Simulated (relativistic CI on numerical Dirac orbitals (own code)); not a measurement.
**Run report: Re⁴⁺, relativistic CI calculation**

- system: Re⁴⁺.
- method: Dirac-Coulomb-Breit CI, KLI orbitals optimised for each configuration, model QED (radiative potential, 1s self-energy scaled to tabulated hydrogen-like ionisation energies), valence Slater integrals scaled by 0.7, multiplet model of core-to-valence dipole absorption in a parametric crystal field (relativistic CI on numerical Dirac orbitals, in-house)

### Results in brief

- outcome: converged
- hardware: 1 CPU thread, shared host
- CPU time: 2.2 s

### Remarks

Limits: free-ion energies, so absolute edge positions are off by a few eV from solids; core and valence shell share one n, so the strongest features autoionise and are far broader and can lie several eV off in experiment.

### The input
```
atom Re  Z=75  charge=4  electrons=71
nucleus A=187  rms_radius_fm=5.3698
hamiltonian dirac-coulomb  breit=on  qed=on  c_scale=1
orbitals kli  potential=per-configuration
slater_scale 0.7
correlation none
mixing on
configurations
  [Xe] 4f14 5d3
  [Kr] 4d10 4f14 5s2 5p5 5d4
end
absorption O2,3 T=10 lorentz=0.6 gauss=0.3
crystal_field Td 10Dq=-21800
```

The program writes its results to a structured record and prints no log; tables and figures of this report are taken from that record.

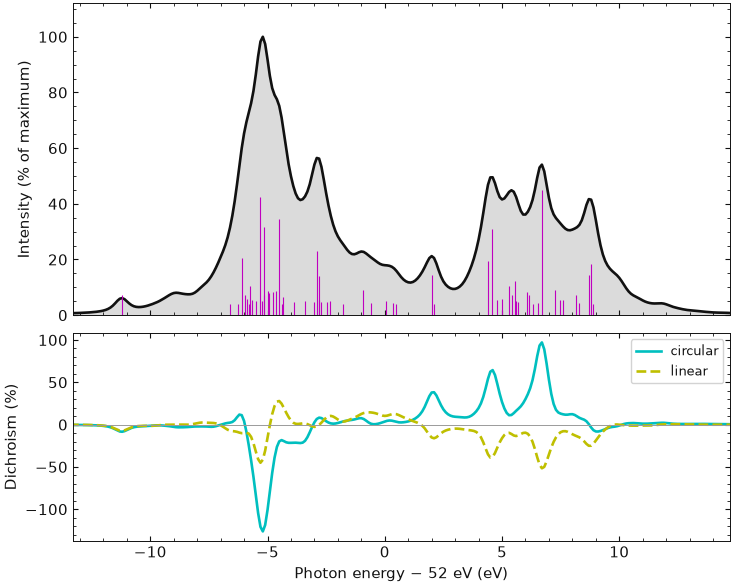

Figure 1. O₂,₃ X-ray absorption of Re⁴⁺, [Xe] 4f¹⁴ 5d³, in a field of Td symmetry with 10Dq = −21,800 cm⁻¹. Sticks are the strongest transitions, on a scale of their own. Multiplet model: relativistic Dirac–Coulomb–Breit theory, one configuration a step, Slater integrals scaled by 0.7, 10 K, Voigt broadening (Lorentzian 0.6 eV, Gaussian 0.3 eV full widths), computed with a radial Dirac CI code. Dichroism is for the ground state at zero temperature, magnetised by an exchange field of 10 meV on Sz (linear: z less the mean of x and y). The main maxima lie at 46.8 eV (100), 49.1 eV (56), 51.0 eV (23), 54.0 eV (21), 56.6 eV (50), 57.4 eV (45), 58.7 eV (54) and 60.7 eV (42), heights in % of the largest; the centroid is at 52.2 eV. The ground state has S = 0.72. The circular dichroism (Δm = −1 less Δm = +1) is largest at 46.8 eV, −126 % of the isotropic maximum. The magnetised ground state has ⟨Lz⟩ = 0.71 and ⟨Sz⟩ = −0.57.
